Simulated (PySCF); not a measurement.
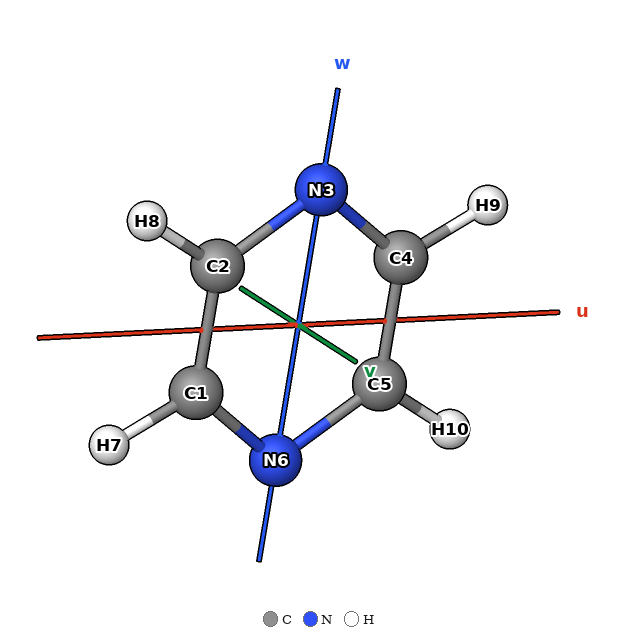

The lines u, v and w are the principal axes of the g tensor. The species has charge −1 and is a spin doublet. Computed geometry: PBE0-D3(BJ)/def2-SVP optimisation. No frequency run is at hand to confirm it as a minimum. Level of theory: UHF, IGLO-III on C N, pcH-1 on H, non-relativistic, mean-field spin-orbit, GIAO (PySCF 2.14.0).

Along which axis does g lie farthest from the free-electron value?

Along u (in the molecular plane, across the long direction N3···N6): the shift is 2323 ppm.

Give the principal values and shifts.

```
axis        g  shift (ppm)
   u  2.00464         2323
   v  2.00215         −173
   w  2.00424         1921
```

Timing: the PySCF run behind this (10 atoms in its input) took 22 s of wall time on one thread (processor not recorded).
